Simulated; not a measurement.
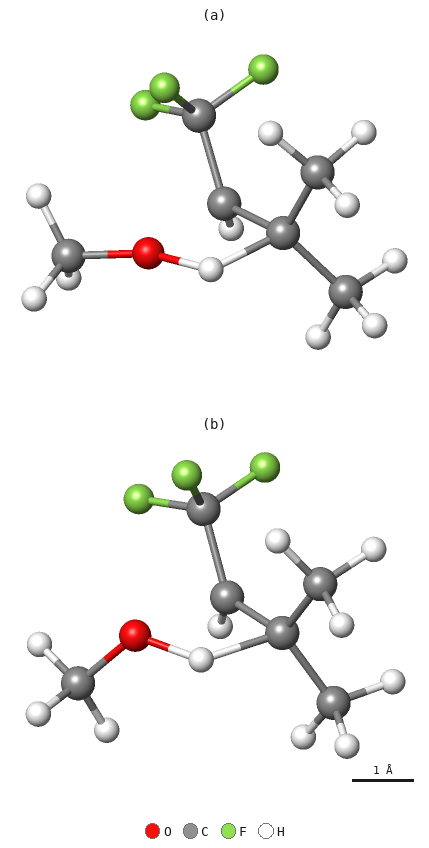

The structure of C$_{6}$H$_{11}$F$_{3}$O (coarse preliminary run) before (top) and after (bottom) a saddle-point search, at one scale.

Style: ball-and-stick. Shown at a tilt.

The reaction that was planned forms O1–H12 and breaks O1–C3, C9–H12 (atoms numbered from 1 in input order).

All numbers below come from an electronic-structure code, RKS PBE0-D4/def2-SVP.

The input:
```yaml
crystal:
  periodic: [false, false, false]
  atoms:
    - {symbol: O, position_ang: [1.030712, -0.739909, 0.795666]}
    - {symbol: C, position_ang: [1.607715, -0.883333, 2.086225]}
    - {symbol: C, position_ang: [-0.341007, 0.098824, 0.483430]}
    - {symbol: C, position_ang: [-0.116479, 1.516067, 0.958317]}
    - {symbol: F, position_ang: [-1.077146, 2.313199, 0.485370]}
    - {symbol: F, position_ang: [-0.168735, 1.583423, 2.297252]}
    - {symbol: F, position_ang: [1.060290, 2.010765, 0.585780]}
    - {symbol: H, position_ang: [-1.124318, -0.363234, 1.102157]}
    - {symbol: C, position_ang: [-0.328014, -0.269994, -0.966177]}
    - {symbol: C, position_ang: [-1.443384, -1.215470, -1.362887]}
    - {symbol: C, position_ang: [-0.058334, 0.814347, -1.989100]}
    - {symbol: H, position_ang: [0.801933, -0.908790, -0.472351]}
    - {symbol: H, position_ang: [0.887822, -1.308810, 2.806182]}
    - {symbol: H, position_ang: [2.449619, -1.582285, 1.971894]}
    - {symbol: H, position_ang: [1.991006, 0.075260, 2.471959]}
    - {symbol: H, position_ang: [-1.579469, -2.021447, -0.623262]}
    - {symbol: H, position_ang: [-1.217009, -1.695100, -2.328681]}
    - {symbol: H, position_ang: [-2.413957, -0.695979, -1.480271]}
    - {symbol: H, position_ang: [-0.927379, 1.482048, -2.134378]}
    - {symbol: H, position_ang: [0.805167, 1.439984, -1.723123]}
    - {symbol: H, position_ang: [0.160768, 0.350433, -2.963802]}
basis:
  gaussian: {orbitals: def2-SVP}
hamiltonian: {xc: pbe0, dispersion: d4}
saddle:
  f_tol: 0.03
  max_steps: 150
  mode_guess:
    - [0.6615, -0.6420, -0.7851]
    - [0.0000, 0.0000, 0.0000]
    - [-0.8375, 0.5121, -0.1906]
    - [0.0000, 0.0000, 0.0000]
    - [0.0000, 0.0000, 0.0000]
    - [0.0000, 0.0000, 0.0000]
    - [0.0000, 0.0000, 0.0000]
    - [0.0000, 0.0000, 0.0000]
    - [-0.8136, 0.4600, -0.3556]
    - [0.0000, 0.0000, 0.0000]
    - [0.0000, 0.0000, 0.0000]
    - [0.9897, -0.3300, 1.3313]
    - [0.0000, 0.0000, 0.0000]
    - [0.0000, 0.0000, 0.0000]
    - [0.0000, 0.0000, 0.0000]
    - [0.0000, 0.0000, 0.0000]
    - [0.0000, 0.0000, 0.0000]
    - [0.0000, 0.0000, 0.0000]
    - [0.0000, 0.0000, 0.0000]
    - [0.0000, 0.0000, 0.0000]
    - [0.0000, 0.0000, 0.0000]
```

What changed between the two?

Answer. The search converged after 58 steps with a largest force component of 0.0061 eV/Å and a curvature of −26.31 eV/Å² along the mode that it followed. The largest move after the best rigid fit is that of H13, 1.04 Å. Largest moves by element: H 1.04 Å, F 0.52 Å, O 0.52 Å, C 0.34 Å. Among the contacts that change: O1–C3 1.638 → 1.841 Å, C3–C9 1.496 → 1.418 Å, C9–H12 1.389 → 1.452 Å, O1–H12 1.300 → 1.237 Å. Bond angles that change, for instance: C4–C3–C9 122.3° → 126.7°, C3–C9–C10 113.7° → 117.2°, O1–C2–H14 106.3° → 109.7°.

Run time: the run behind this (21 atoms in its input) took 7 min (wall time) on one NVIDIA H100 GPU, with 4 threads (processor not recorded). The GPU was shared, so the time is rough. The program was a development build.
